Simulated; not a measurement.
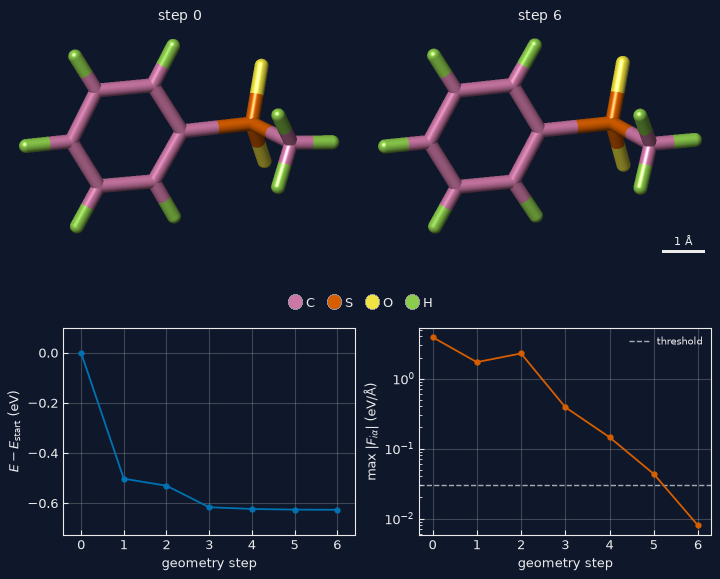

First and last geometry of a relaxation of C7H8O2S (coarse preliminary run), with the history of the run. Style: stick. Shown at a tilt.

The start comes from a force field.

Theory: RKS PBE-D4/def2-SVP.

Input file:
```yaml
crystal:
  periodic: [false, false, false]
  atoms:
    - {symbol: C, position_ang: [1.399600, -2.022700, -1.226900]}
    - {symbol: S, position_ang: [1.399800, -0.210600, -1.339300]}
    - {symbol: O, position_ang: [2.656400, 0.235600, -0.845700]}
    - {symbol: O, position_ang: [1.025800, 0.193200, -2.664200]}
    - {symbol: C, position_ang: [0.164300, 0.292600, -0.191100]}
    - {symbol: C, position_ang: [-1.153500, 0.503700, -0.607300]}
    - {symbol: C, position_ang: [-2.096500, 0.895100, 0.314600]}
    - {symbol: C, position_ang: [-1.736800, 1.133300, 1.637600]}
    - {symbol: C, position_ang: [-0.451700, 0.959600, 2.108100]}
    - {symbol: C, position_ang: [0.523000, 0.539000, 1.179700]}
    - {symbol: H, position_ang: [0.344800, -2.321700, -1.501400]}
    - {symbol: H, position_ang: [1.612000, -2.277300, -0.202700]}
    - {symbol: H, position_ang: [2.044500, -2.351500, -1.948300]}
    - {symbol: H, position_ang: [-1.454100, 0.343100, -1.629300]}
    - {symbol: H, position_ang: [-3.151200, 1.029000, -0.010900]}
    - {symbol: H, position_ang: [-2.526500, 1.472300, 2.373500]}
    - {symbol: H, position_ang: [-0.176500, 1.160900, 3.102100]}
    - {symbol: H, position_ang: [1.539200, 0.437900, 1.503300]}
basis:
  gaussian: {orbitals: def2-SVP}
hamiltonian: {xc: pbe, dispersion: d4}
relax: {f_tol: 0.03, max_steps: 200}
```

Launched with:
```bash
dft run in.yaml --threads 4 --pin off --events-out ev --progress --plain --max-ram 63488MiB --backend cuda --devices 0, --max-vram 37GiB
```

> Read the history and describe the run.

It converged. The energy falls by 0.626 eV in 6 geometry steps. Largest force component: 3.9 eV/Å at the start, 0.008 eV/Å at the end. The atom that moves furthest after the best rigid fit is O4 (0.092 Å). Largest moves by element: O 0.092 Å, H 0.086 Å, C 0.056 Å, S 0.013 Å. Near-neighbour distances that change, for instance: C1–H13 1.022 → 1.107 Å, S2–O3 1.422 → 1.482 Å, S2–C5 1.760 → 1.810 Å, C9–H17 1.051 → 1.101 Å. Bond angles that change, for instance: H12–C1–H13 118.1° → 110.7°, S2–C1–H11 104.4° → 109.3°, O3–S2–O4 117.6° → 121.9°.

Time and hardware: a run of the calculation behind this (18 atoms in its input) took 6 s of wall time on one NVIDIA H100 GPU, with 4 threads of AMD EPYC 7R13. The host and GPU were shared with other jobs. The program was a development build.
